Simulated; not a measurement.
# MoS2 monolayer (1T): phonons and vibrational spectra, part 2 of 2

Task: relax MoS2 monolayer (1T), then find its harmonic phonons.

DFT PBEsol, scalar-relativistic, plane waves, PAW; PAW set soft_1.

So far. Step 4 (Relaxing to small forces for the phonons): The largest force component left is 0.13 meV/Å, within the tolerances set. Step 5 (Linear response at the zone centre): Before it was imposed, the acoustic sum rule was missed by 1.2e-5 eV/Å². Small misses are needed for a sound result but don't prove that mesh and cutoff are converged. The lowest optical mode is real, 240 cm⁻¹.

### Step 6. Phonons on a q mesh

Stability and thermal properties need the whole zone. Linear response on a 6×6×1 q mesh gives force constants as far as a supercell of that size would.

Input file input.yaml:

```yaml
crystal:
  lattice:
    - [3.1127453568, 0.0, 0.0]
    - [-1.5563726784, 2.6957165545, 0.0]
    - [0.0, 0.0, 29.504]
  atoms:
    - { symbol: Mo, position: [0.0, 0.0, 0.3389370933] }
    - { symbol: S, position: [0.3333333333, 0.6666666667, 0.3933579843] }
    - { symbol: S, position: [0.6666666667, 0.3333333333, 0.2845162023] }
  periodic: [true, true, false]
kpoints:
  mp_grid: { grid: [18, 18, 1] }
hamiltonian:
  xc: pbesol
  pseudopotentials: { kind: paw, paw: { folder: soft_1 }, xc_functional: pbe }
scf:
  occupations: { method: methfessel_paxton, width: 0.2 }
output:
  eigenvalues: true
phonons:
  method: dfpt
  qmesh: [6, 6, 1]
  temperatures: { t_max: 1000, t_step: 50 }
  qpath:
    path:
      - [0.0, 0.0, 0.0]
      - [0.5, 0.0, 0.0]
      - [0.33333333, 0.33333333, 0.0]
      - [0.0, 0.0, 0.0]
    npoints: 10
```

Command:

```
$ dft run input.yaml --threads 4 --pin off --max-ram 16384MiB --backend cpu --events-out ev --progress --plain --runs-dir out
```

Numbers of over 12 decimals in the logs are rounded to 6 here.

What it wrote:

```text
[...]
Crystal: 3 atoms, lattice volume = 247.570 Å³
Basis set: ecut = 420 eV, 4803 PW (Γ), exchange–correlation on 48×48×400 points (8 copies of the dense FFT grid, shifted against one another)
Bands: 17, of which v1, the nominal top of the filled ones, is band 13 counted from 1 (12 counted from 0)
Symmetry: 12 space group operations
k-points: 37 of 324 (irreducible under 6 space group operations, time reversal used)
[...]
SCF iter   1: F=—  HF=-6670.801605 eV  |F-HF|=—  |Δ(HF+E_count)|=         —  Δρ=4.09e-2  dr2=6.62e0  ethr=3.10e-3  ⟨swp⟩=16.1  Hψ=6850  notcnv=0
[...]
SCF iter  11: F=-6669.322617 eV  HF=-6669.322617 eV  |F-HF|=7.28e-12  |Δ(HF+E_count)|=  5.28e-10  S|Δr|=    0.00e0  Δρ=9.45e-9  dr2=1.34e-13  ethr=1.00e-12  ⟨swp⟩=15.3  Hψ=5720  notcnv=0
SCF 1 converged in 11 iterations: F = -6669.322617 eV  dr2 = 1.34e-13
[...]
phonons: the bands overlap, so this run is a metal and interpolates without the dipole-dipole term. If the crystal is really an insulator or semiconductor, its LO-TO splitting is missing
NSCF: frozen V_eff on 37 k-points
[...]
DFPT response loops at q = (0, 0, 0) (fractional): preconditioner auto → none (partly filled bands, converged f_vac=0.759); β = 0.50; Broyden in place of MSR1
[...]
SCF converged after 11 iterations
[...]
Free energy (F): -6669.322617 eV
[...]
Internal energy: -6669.324386 eV  (E = F + TS)
E sigma→0 (E₀):  -6669.323059 eV
Entropy (-TS):   0.001769 eV (0.590 meV/atom)
Fermi energy:    -5.080398 eV
[...]
--- Band table (eV; the first three rows and the last of 37) ---
  k-point 0: bands = [... 9 lower, -8.2918, -6.3280, -5.9775, -5.9775, -5.0777, -5.0777, -1.7856, -1.7856]
  k-point 1: bands = [... 9 lower, -8.0356, -6.4138, -6.1843, -6.1731, -5.0125, -4.8957, -1.9778, -1.8162]
  k-point 2: bands = [... 9 lower, -7.7662, -6.9915, -6.5170, -6.2739, -4.9107, -4.5916, -2.3811, -1.8785]
  k-point 36: bands = [... 9 lower, -9.0611, -9.0611, -9.0369, -4.6910, -4.6910, -4.0407, -1.7791, -1.7791]
--- Phonons (Γ-DFPT): 6 representative perturbations + reference (Σ response iterations 28) ---
  ASR residual: 1.453e-5 → 0.000e0 eV/Å²; symmetrization residual: 5.907e-6 eV/Å²
[...]
ASR residual per site (eV/Å²): 5.31e-6 1.31e-5 1.45e-5
  Γ frequencies (cm⁻¹): 0.00 0.00 0.00 240.20 240.20 265.57 265.57 364.11 401.99
--- Phonons (arbitrary-q DFPT): 7 irreducible q on the 6×6×1 mesh ---
  q = [0.0000, 0.0000, 0.0000] (star 1, of the zone-centre solve; hermiticity 5.17e-7, symmetrization 5.69e-13, taken by the last average 1.13e-7): -0.00 0.00 0.00 240.20 240.20 265.57 265.57 364.11 401.99
  q = [0.0000, 0.1667, 0.0000] (star 6, 9 solved perturbations on 171 of 324 k-point pairs; hermiticity 6.50e-7, symmetrization 2.87e-10, taken by the last average 1.54e-7): 43.48 82.75 111.67 245.37 278.56 283.27 301.83 365.08 397.00
[...]
q = [0.1667, 0.1667, 0.0000] (star 6, 6 solved perturbations in 1485 linear systems a pass and spin channel, the states on 324 of 324 k-point pairs; hermiticity 9.16e-7, symmetrization 4.32e-10, taken by the last average 1.32e-7): 95.18 119.23 127.50 250.13 277.92 307.63 317.59 362.42 367.26
[...]
sum rule: each row above includes the acoustic sum rule's correction from the zone centre's row sums; it moved no ω² by more than (0.35 cm⁻¹)²
  mesh force constants: q→R imaginary residual 2.86e-18; ASR residual 1.453e-5 → 0.000e0 eV/Å²; symmetrization residual 8.882e-15 eV/Å²
  interpolated dispersion: 31 rows × 9 modes
  density of states and harmonic sums: on the 24×24×1 q-mesh, interpolated from the force constants of a 6×6×1 supercell (no non-analytic term)
  largest difference from the sums on the solved wave vectors: F 1.36e-3 eV, S 7.67e-6 and C_V 4.52e-6 eV/K
  zero-point energy: 0.132907 eV/cell   skipped modes (ω ≤ 0): 43, of them read as no rigid motion or as one in doubt: 40 (6.580e-1 modes/cell left out, lowest -288.91 cm⁻¹)   left out of the sums: 7.37e-2 of the cell's modes: C_V's classical limit lies that fraction below 3 k_B per atom; for a crystal, a wire or a layer, F and S can be off by more, and a phonons.interpolated_qmesh denser along its periods is the remedy for the sampling
```

Elapsed: 23 min, on 4 threads of Arm Neoverse V1, shared host; peak memory 2.9 GiB.

This step gave:

```
sum-rule residual before enforcement                    : 1.45e-5 eV/Å²
lowest frequency on the path                            : -288.9 cm⁻¹
highest frequency on the path or at a solved wavevector : 402.2 cm⁻¹
lowest mode on the q mesh (acoustic modes at Γ apart)   : -288.9 cm⁻¹
```

Frequencies (cm⁻¹) solved at each irreducible wavevector; negative means imaginary. Frequencies by wavevector, by row:

```csv
q in reciprocal lattice units,star,mode 1,mode 2,mode 3,mode 4,mode 5,mode 6,mode 7,mode 8,mode 9
0 0 0,1,0,0,0,240.2,240.2,265.6,265.6,364.1,402
0 0.1667 0,6,43.5,82.8,111.7,245.4,278.6,283.3,301.8,365.1,397
0 0.3333 0,6,53.1,118,121.4,264.7,288.2,312.6,323.6,353.9,378.4
0 -0.5 0,3,-288.9,67.7,153.4,272.7,285.9,318.1,328.9,343.7,371.1
0.1667 0.1667 0,6,95.2,119.2,127.5,250.1,277.9,307.6,317.6,362.4,367.3
0.1667 0.3333 0,12,-203.1,86,142.5,270.2,294.1,319.8,334.2,339.7,359.4
0.3333 0.3333 0,2,-162.5,-162.5,146.6,298.7,298.7,320.2,327.9,336.8,336.8
```

Interpolated from a 6×6×1 q mesh. The phonon branches at the labelled points (cm⁻¹):

| point | branch 1 | branch 2 | branch 3 | branch 4 | branch 5 | branch 6 | branch 7 | branch 8 | branch 9 |
| --- | --- | --- | --- | --- | --- | --- | --- | --- | --- |
| Γ | 0 | 0 | 0 | 240 | 240 | 266 | 266 | 364 | 402 |
| M | -289 | 68 | 153 | 273 | 286 | 318 | 329 | 344 | 371 |
| K | -162 | -162 | 147 | 299 | 299 | 320 | 328 | 337 | 337 |
| Γ | 0 | 0 | 0 | 240 | 240 | 266 | 266 | 364 | 402 |

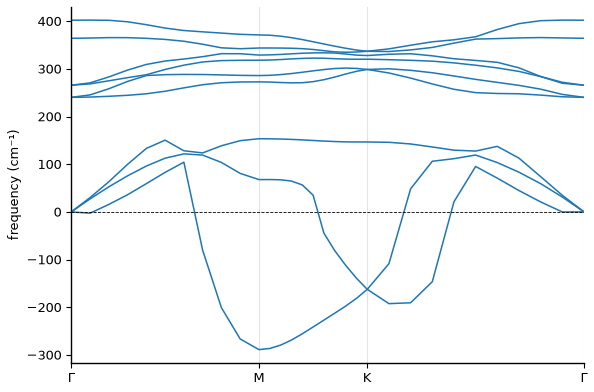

Phonon branches along the path.

The phonon density of states has structure finer than the step of the table below, so its rows give means over 50 cm⁻¹, whole bins alone (the curve runs from -285 to 405 cm⁻¹). Peaks (cm⁻¹: height): 115.0: 0.0334, 145.0: 0.0364, 285.0: 0.0604, 315.0: 0.0683, 335.0: 0.0562, 365.0: 0.0554.

Tetrahedra on a 24×24×1 mesh, mean over bins of 10 cm-1. Interpolated from a 6×6×1 q mesh. The phonon density of states by wavenumber; means over each step:

```csv
wavenumber (cm⁻¹),phonon density of states (1/cm⁻¹/cell)
-250,0.00281
-200,0.00457
-150,0.00201
-100,0.00171
-50,0.00116
0,0.00252
50,0.00857
100,0.0206
150,0.0155
200,0
250,0.0202
300,0.0480
350,0.0441
```

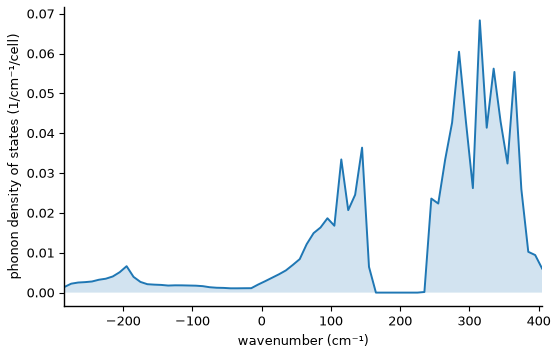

Phonon density of states against wavenumber.

The partial phonon density of states has structure finer than the step of the table below, so its rows give means over 50 cm⁻¹, whole bins alone (the curve runs from -294 to 424 cm⁻¹). Peaks (cm⁻¹: height): Mo -208.2: 0.00651, 67.4: 0.0140, 112.6: 0.0206, 144.2: 0.0227, 248.1: 0.00735, 315.8: 0.00948, 370.1: 0.00535; S 144.2: 0.00958, 288.7: 0.0554, 320.4: 0.0565, 361.0: 0.0443.

Phonopy on the run's constants, 21x21x1 mesh, Gaussian sigma 5.1 cm-1. Interpolated from a 6×6×1 q mesh. Table of partial phonon density of states by wavenumber; means over each step; values in 1/cm⁻¹/cell:

```
wavenumber (cm⁻¹)       Mo        S
             -250  0.00271   2.9e-4
             -200  0.00372   3.8e-4
             -150  0.00184   2.2e-4
             -100  0.00202   2.4e-4
              -50   7.6e-4   6.3e-5
                0  0.00171   7.0e-4
               50  0.00618  0.00262
              100   0.0143  0.00575
              150   0.0112  0.00471
              200   4.0e-7   8.0e-7
              250  0.00442   0.0164
              300  0.00456   0.0431
              350  0.00369   0.0401
```

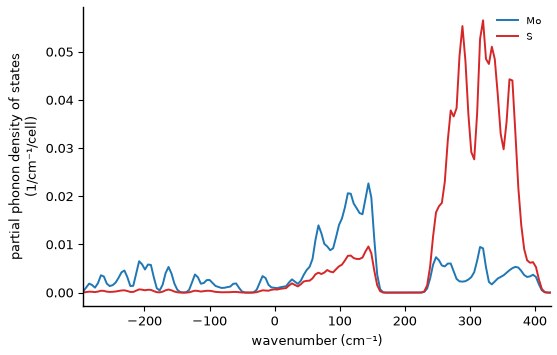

Partial phonon density of states against wavenumber.

Symmetry leaves 7 wavevectors to solve. The lowest mode among them, the acoustic zeros apart, lies at q = (0, -0.5, 0) and is imaginary, 288.9i cm⁻¹, so the energy falls along it.

### Step 7. Another isotope, element Mo, natural mass 95.95 amu

An isotope changes the mass and not the force constants, so no new electronic calculation is needed; the shifts show which modes move this element.

The same force constants with the mass of Mo changed from 95.950 to 99.907 u (phonopy, no LO-TO term). Both lists are sorted by frequency; levels can cross, so a row need not hold one and the same mode. Modes under 3 cm⁻¹ are left out. Isotope shifts, by row:

```
         q  rank  natural mass (cm⁻¹)  changed mass (cm⁻¹)
     0 0 0     4                240.2                238.3
     0 0 0     5                240.2                238.3
     0 0 0     6                265.6                265.6
     0 0 0     7                265.6                265.6
     0 0 0     8                364.1                364.1
     0 0 0     9                  402                398.8
0 0.1667 0     1                43.48                42.97
0 0.1667 0     2                82.75                81.74
0 0.1667 0     3                111.7                110.1
0 0.1667 0     4                245.4                243.7
0 0.1667 0     5                278.6                277.3
0 0.1667 0     6                283.3                282.9
0 0.1667 0     7                301.8                300.9
0 0.1667 0     8                365.1                  365
0 0.1667 0     9                  397                394.1
0 0.3333 0     1                53.11                 52.2
0 0.3333 0     2                  118                116.5
0 0.3333 0     3                121.4                119.7
0 0.3333 0     4                264.7                263.2
0 0.3333 0     5                288.2                288.1
0 0.3333 0     6                312.6                311.7
0 0.3333 0     7                323.6                323.2
0 0.3333 0     8                353.9                353.3
0 0.3333 0     9                378.4                376.7
  0 -0.5 0     1               -288.9               -283.7
  0 -0.5 0     2                67.72                66.64
  0 -0.5 0     3                153.4                151.2
  0 -0.5 0     4                272.7                271.6
  0 -0.5 0     5                285.9                285.9
  0 -0.5 0     6                318.1                316.7
  0 -0.5 0     7                328.9                328.9
  0 -0.5 0     8                343.7                343.7
  0 -0.5 0     9                371.1                369.9
```

A mode of this element alone would shift by -2.00 %. The highest zone-centre frequency without the field goes from 402.0 to 398.8 cm⁻¹ (-0.8 %). The product of the frequency ratios over all optical modes at Γ is 0.976; the product rule, (m/m′)^(3k/2) (M′/M)^(3/2) with k = 1 such atoms and M the mass of the cell, gives 0.976.

### Step 8. Another isotope, element S, natural mass 32.06 amu

The same for S, from 32.06 to 33.97 u.

A mode of this element alone would shift by -2.85 %. The highest zone-centre frequency without the field goes from 402.0 to 395.2 cm⁻¹ (-1.7 %). The product of the frequency ratios over all optical modes at Γ is 0.871; the product rule, (m/m′)^(3k/2) (M′/M)^(3/2) with k = 2 such atoms and M the mass of the cell, gives 0.871.

### Step 9. Results

```
space group after relaxation (within 0.01 Å)            : P-3m1
area per atom                                           : 2.80 Å²
electronic character                                    : no gap on this mesh
highest optical mode at the zone centre (no LO-TO term) : 402 cm⁻¹
lowest optical zone-centre mode                         : 240 cm⁻¹
lowest mode on the q mesh (acoustic modes at Γ apart)   : -289 cm⁻¹
highest frequency on the path or at a solved wavevector : 402 cm⁻¹
imaginary modes on the 6×6×1 q mesh                     : yes
```

Modes are clearly imaginary (beyond 10i cm⁻¹) at 3 of the 7 irreducible wavevectors, most at q = (0, -0.5, 0) (288.9i cm⁻¹), so this structure is not a minimum of the energy. The optical modes at Γ span 240 to 402 cm⁻¹. With no gap, or one that is small against the smearing, the frequencies hang on the k mesh and the smearing, most of all near Kohn anomalies. In a sheet or slab the interpolated bending branch near Γ is rough, since the rotational sum rule isn't imposed. A semilocal functional can close a gap that the real compound would have, so the metallic treatment may be an artefact of the level. The PAW files were made for PBE and serve the other functionals too. The starting cell was built on a prototype and not taken from a measurement. These are harmonic frequencies at zero temperature: anharmonic shifts, linewidths and thermal expansion are left out.

[Logs are printed without paths, hosts, clocks, repeated set-up lines and the standing remarks that a program may print on its own settings, such as how far it seeks lower states.]

[Hosts, paths, dates, database ids (printed as entryN), source tags and the programs' standing remarks are cut or masked in the printed files.]
